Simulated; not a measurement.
**Frequency calculation, with input and output: C$_{6}$H$_{10}$**

The run: frequency calculation of C$_{6}$H$_{10}$ (1,5-hexadiene), SMILES C=CCCC=C. Method and program: HF/3-21G, RHF.

The geometry was optimised with HF/3-21G. Figures and captions count atoms from 1; the log counts them from 0 in places.

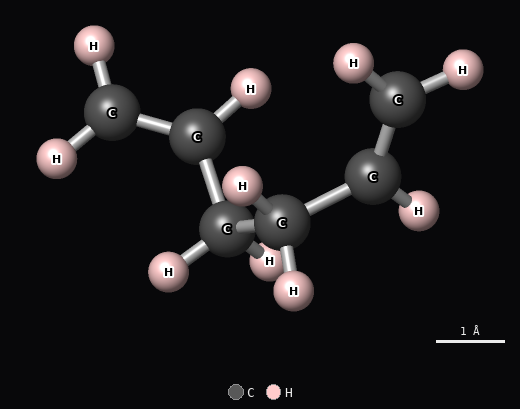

**Figure 1.** The structure as given in the input (ball-and-stick view, seen at a tilt). Bond lengths as drawn: C–C 1.32 to 1.55 Å and C–H 1.07 to 1.09 Å.

The input:
```yaml
crystal:
  periodic: [false, false, false]
  atoms:
    - {symbol: C, position_ang: [0.327929, -0.365536, 2.444126]}
    - {symbol: C, position_ang: [0.960555, 0.201309, 1.438353]}
    - {symbol: C, position_ang: [1.140869, -0.413007, 0.071631]}
    - {symbol: C, position_ang: [0.443946, 0.424254, -1.035579]}
    - {symbol: C, position_ang: [-1.058162, 0.388087, -0.902301]}
    - {symbol: C, position_ang: [-1.879234, -0.054463, -1.831095]}
    - {symbol: H, position_ang: [-0.113762, -1.341148, 2.357100]}
    - {symbol: H, position_ang: [0.227549, 0.120207, 3.396111]}
    - {symbol: H, position_ang: [1.390680, 1.181068, 1.563042]}
    - {symbol: H, position_ang: [2.202140, -0.468314, -0.155505]}
    - {symbol: H, position_ang: [0.744787, -1.421566, 0.057878]}
    - {symbol: H, position_ang: [0.734612, 0.044671, -2.008865]}
    - {symbol: H, position_ang: [0.793870, 1.451264, -0.966744]}
    - {symbol: H, position_ang: [-1.449191, 0.742020, 0.034510]}
    - {symbol: H, position_ang: [-1.523895, -0.420482, -2.777130]}
    - {symbol: H, position_ang: [-2.942713, -0.068353, -1.685531]}
basis:
  gaussian:
    orbitals: 3-21G.json
hamiltonian:
  xc: hf
phonons:
  temperatures: {t_min: 298.15, t_max: 298.15, t_step: 1}
```

Run on 1 thread of Arm Neoverse V2, 24 GiB of memory available, shared host.

Command:
```bash
dft run molecule.yaml --threads 1 --pin off --max-ram 3480MiB --events-out events.jsonl --progress --plain --runs-dir runs
```

The program's output:
```
Functional definition: HF
  name "HF"
  exchange = exact_x
  correlation = 0
1052 factors; integrals over basis functions are off by at most 6.0e-4 eV
mean field evaluation 1: about -6302.0650 eV, gradient 2.8e1 eV
mean field evaluation 2: about -6302.4385 eV, gradient 2.8e1 eV
mean field evaluation 4: about -6304.6629 eV, gradient 2.3e0 eV
mean field evaluation 8: about -6304.6778 eV, gradient 2.2e-4 eV
mean field -6304.67775972 eV, -231.6926342056 hartree, gradient 2.3e-5 eV, S^2 0.000000; 0 other end points of the search recorded, 0 dependent functions left out
the calculation of the forces begins
reference -6304.67775972 eV, -231.6926342056 hartree; 23, 23 occupied and 51, 51 virtual orbitals, 1052 factors
these checks for a lower state are left out or cut short: stability, starts, cluster_reference, orbital_swaps, neighbouring_geometries, increment
1052 factors; integrals over basis functions are off by at most 6.0e-4 eV
mean field evaluation 16: about -6304.6776 eV, gradient 7.3e-3 eV
mean field -6304.67764745 eV, -231.6926300798 hartree, gradient 1.6e-6 eV, S^2 0.000000; 0 other end points of the search recorded, 0 dependent functions left out
[... from here on the field's lines of each further geometry are left out, up to the last ...]
the calculation of the forces begins
reference -6304.67773938 eV, -231.6926334582 hartree; 23, 23 occupied and 51, 51 virtual orbitals, 1052 factors
these checks for a lower state are left out or cut short: stability, starts, cluster_reference, orbital_swaps, neighbouring_geometries, increment
1052 factors; integrals over basis functions are off by at most 6.0e-4 eV
mean field -6304.67773920 eV, -231.6926334515 hartree, gradient 1.6e-6 eV, S^2 0.000000; 0 other end points of the search recorded, 0 dependent functions left out
the calculation of the forces begins
reference -6304.67773920 eV, -231.6926334515 hartree; 23, 23 occupied and 51, 51 virtual orbitals, 1052 factors
Total energy: -6304.67775972 eV, -231.6926342056 hartree
Atom 0 at     0.327929    -0.365536     2.444126 Å, force    -0.000819     0.000322    -0.000795 eV/Å
Atom 1 at     0.960555     0.201309     1.438353 Å, force    -0.000435     0.000430     0.000091 eV/Å
Atom 2 at     1.140869    -0.413007     0.071631 Å, force     0.000952    -0.001020     0.000103 eV/Å
Atom 3 at     0.443946     0.424254    -1.035579 Å, force     0.000056     0.000552    -0.000051 eV/Å
Atom 4 at    -1.058162     0.388087    -0.902301 Å, force    -0.000308    -0.000391    -0.000040 eV/Å
Atom 5 at    -1.879234    -0.054463    -1.831095 Å, force     0.000043     0.000294    -0.000297 eV/Å
Atom 6 at    -0.113762    -1.341148     2.357100 Å, force     0.000029    -0.000051     0.000262 eV/Å
Atom 7 at     0.227549     0.120207     3.396111 Å, force     0.000744    -0.000280     0.000223 eV/Å
Atom 8 at     1.390680     1.181068     1.563042 Å, force    -0.000094     0.000113     0.000029 eV/Å
Atom 9 at     2.202140    -0.468314    -0.155505 Å, force    -0.000136     0.000057    -0.000139 eV/Å
Atom 10 at     0.744787    -1.421566     0.057878 Å, force    -0.000031     0.000182     0.000058 eV/Å
Atom 11 at     0.734612     0.044671    -2.008865 Å, force     0.000030    -0.000166     0.000360 eV/Å
Atom 12 at     0.793870     1.451264    -0.966744 Å, force    -0.000135    -0.000012     0.000018 eV/Å
Atom 13 at    -1.449191     0.742020     0.034510 Å, force     0.000155    -0.000033     0.000088 eV/Å
Atom 14 at    -1.523895    -0.420482    -2.777130 Å, force    -0.000061    -0.000013     0.000042 eV/Å
Atom 15 at    -2.942713    -0.068353    -1.685531 Å, force     0.000007     0.000015     0.000047 eV/Å
Dipole moment:     0.069296     0.014579    -0.001597 e Å
Vibrations: 74.44 104.90 130.53 290.60 381.47 446.90 505.29 678.85 761.45 885.48 902.59 1040.38 1065.47 1082.19 1110.38 1113.69 1166.33 1168.40 1221.98 1268.78 1373.15 1400.85 1462.11 1465.84 1478.96 1506.56 1613.28 1618.05 1648.27 1649.30 1854.58 1855.49 3186.95 3195.83 3237.15 3250.63 3301.08 3307.40 3315.35 3333.59 3383.94 3385.94 cm⁻¹, zero-point energy 4.167378 eV
```

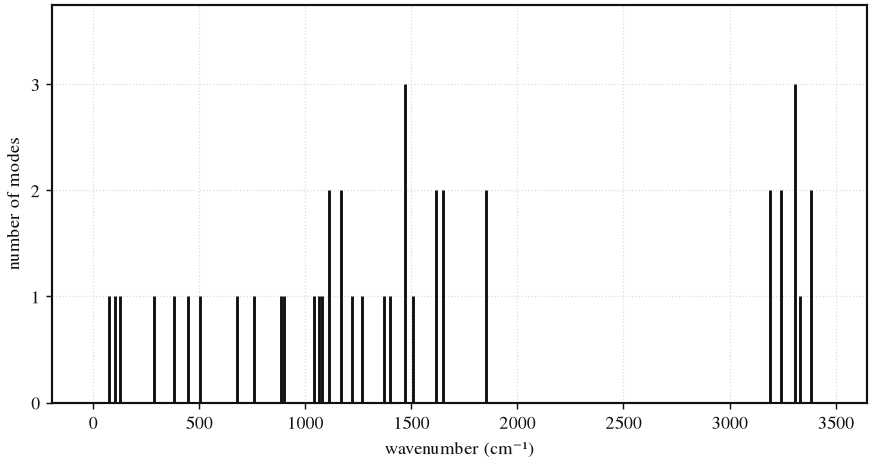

**Figure 2.** Harmonic vibrational wavenumbers from the force constants; neighbouring modes closer than 15 cm⁻¹ are counted in one stick. 42 modes from 74 to 3386 cm⁻¹, none imaginary.

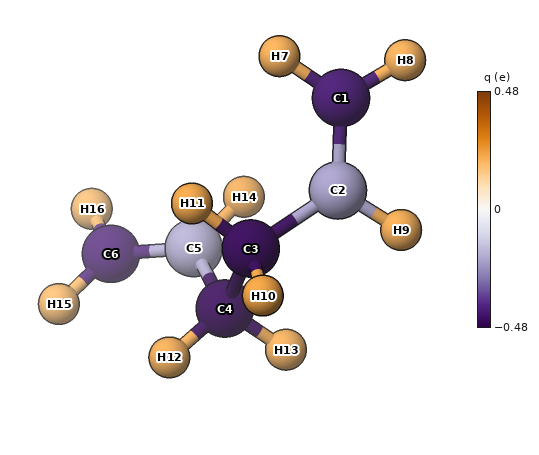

**Figure 3.** Mulliken charges, as the colour of each atom (ball-and-stick view, seen at a tilt; atoms are numbered from 1 in the order of the input). By element: C −0.46 to −0.20 and H +0.20 to +0.23 e.

Summary:

```tsv
quantity	value
outcome	converged
total energy	−231.692634 hartree
basis functions	74
largest force	0.001 eV/Å
zero-point energy	0.153148 hartree
dipole moment	0.34 D
wavenumbers, lowest and highest	74 and 3386 cm⁻¹
wall time	96 s
peak memory	0.16 GiB
```
